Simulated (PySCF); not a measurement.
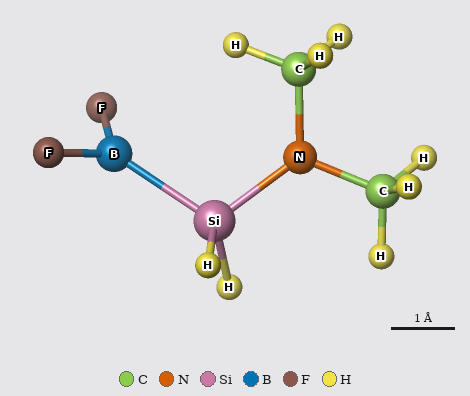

*The input geometry (ball-and-stick view, seen at a tilt).*

Bond lengths as drawn: B–F 1.32 Å, B–Si 1.98 Å, C–H 1.09 to 1.10 Å, C–N 1.44 Å, H–Si 1.47 to 1.48 Å and N–Si 1.72 Å.

# Excited-state calculation of C$_{2}$H$_{8}$BF$_{2}$NSi

C$_{2}$H$_{8}$BF$_{2}$NSi, SMILES CN(C)[SiH2]B(F)F, computed with TDDFT PBE0/def2-SVPD, vertical, gas phase, core orbitals frozen in the response (PySCF 2.14.0).

The geometry comes from this level: GFN2-xTB. It belongs to a series of runs on one base structure; here: PBE0/def2-SVPD; 12 states; conv 1e-07; aux def2-universal-jkfit.

Input:
```
{"job": {"kind": "uv", "xc": "PBE0", "basis": "def2-SVPD", "nstates": 12, "ntriplets": 5, "tda": false, "scf": {"conv": 1e-07, "aux": "def2-universal-jkfit"}}, "charge": 0, "multiplicity": 1}
C     -0.565748     0.920459     1.040247
N     -0.473532    -0.209504     0.145773
C     -1.747258    -0.857173    -0.047008
Si     0.808483    -0.436296    -0.980637
B      2.436446     0.422816    -0.257233
F      3.176368     1.273556    -0.948290
F      2.959911     0.189603     0.933473
H     -1.225688     1.700483     0.642425
H      0.419938     1.352020     1.203269
H     -0.968687     0.595567     2.004059
H     -1.613107    -1.736837    -0.668200
H     -2.161663    -1.162650     0.917245
H     -2.469076    -0.193623    -0.535988
H      0.920152    -1.899538    -1.124592
H      0.499046     0.049106    -2.346456
```

The first line tells a small driver script what to run in PySCF; the rest is the geometry in Å.

Launched with:
```bash
OMP_NUM_THREADS=1 python <driver script> task.json out
```

What the program printed:
```
final grid: 122728 points
cycle   1  E = -648.9975546955  dE =  6.034e-01  |g| = 6.144e-01  |ddm| = 5.346e+00
cycle   2  E = -648.9178520961  dE =  7.970e-02  |g| = 9.254e-01  |ddm| = 1.493e+00
cycle   3  E = -649.0699968679  dE = -1.521e-01  |g| = 4.380e-02  |ddm| = 8.370e-01
cycle   4  E = -649.0702735714  dE = -2.767e-04  |g| = 2.581e-02  |ddm| = 7.952e-02
cycle   5  E = -649.0704038718  dE = -1.303e-04  |g| = 7.545e-03  |ddm| = 3.266e-02
cycle   6  E = -649.0704147250  dE = -1.085e-05  |g| = 1.916e-03  |ddm| = 1.254e-02
cycle   7  E = -649.0704156061  dE = -8.811e-07  |g| = 3.869e-04  |ddm| = 2.803e-03
cycle   8  E = -649.0704156419  dE = -3.587e-08  |g| = 7.657e-05  |ddm| = 7.091e-04
converged SCF energy = -649.0704156419

Static polarisability (au): isotropic 73.870, principal 64.678 74.233 82.698

Singlet excitations
state   eV       nm        f      main configurations
  1   3.8192    324.6   0.00322   H->L 1.00
  2   5.8152    213.2   0.02622   H->L+1 0.86, H->L+2 0.12
  3   6.1226    202.5   0.00502   H->L+2 0.83, H->L+1 0.11
  4   6.4735    191.5   0.03123   H-1->L 0.95
  5   6.6162    187.4   0.01119   H->L+3 0.77, H->L+5 0.17
  6   6.7311    184.2   0.00845   H->L+5 0.46, H->L+4 0.28, H->L+3 0.17
  7   6.8817    180.2   0.00086   H->L+4 0.66, H->L+5 0.30
  8   7.0471    175.9   0.03095   H-2->L 0.93
  9   7.2431    171.2   0.04215   H->L+6 0.89
 10   7.5081    165.1   0.01429   H->L+7 0.54, H-3->L 0.40
 11   7.5736    163.7   0.08491   H-3->L 0.52, H->L+7 0.42
 12   7.8570    157.8   0.00721   H->L+8 0.54, H->L+9 0.41

Triplet excitations (Tamm-Dancoff, eV): 3.6479 5.1300 5.6852 5.8968 6.3876
```

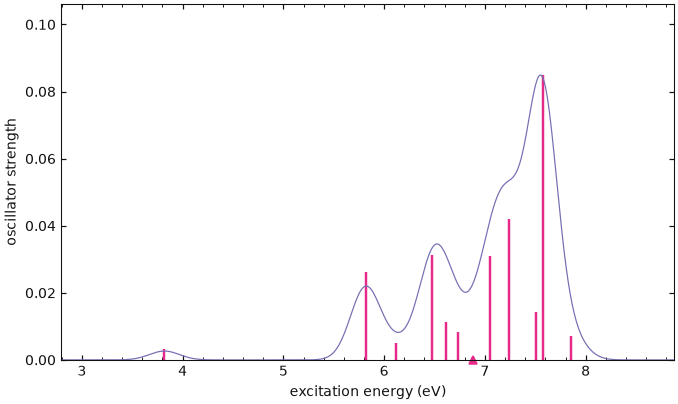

*Computed excitations as sticks (degenerate states added up, dark ones marked on the axis), with a Gaussian envelope of 0.35 eV full width at half maximum, scaled to the tallest.*

Of the 12 states the lowest lies at 3.82 eV (f = 0.003); the strongest line is at 7.57 eV, or 164 nm (f = 0.085).

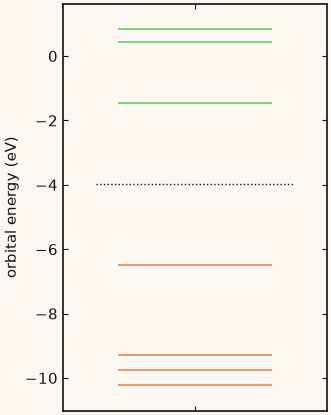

*Orbital energies near the frontier; the dotted line parts filled from empty levels, and levels within 0.02 eV of each other stand side by side.*

Highest filled −6.50 eV, lowest empty −1.46 eV, 5.04 eV apart.

Results in brief:

| quantity | value |
| --- | --- |
| outcome | converged |
| total energy | −649.070416 hartree |
| HOMO | −6.50 eV |
| LUMO | −1.46 eV |
| dipole moment | 1.87 D |
| mean polarisability | 73.87 a.u. |
| lowest singlet excitation | 3.82 eV |
| hardware | 1 CPU thread, shared host |
| wall time | 29 s |
| peak memory | 0.9 GiB |

Settings chosen away from the usual ones: PBE0/def2-SVPD; 12 states; conv 1e-07; aux def2-universal-jkfit.

Hardware: one thread of Arm Neoverse V2. The machine was shared with other jobs.
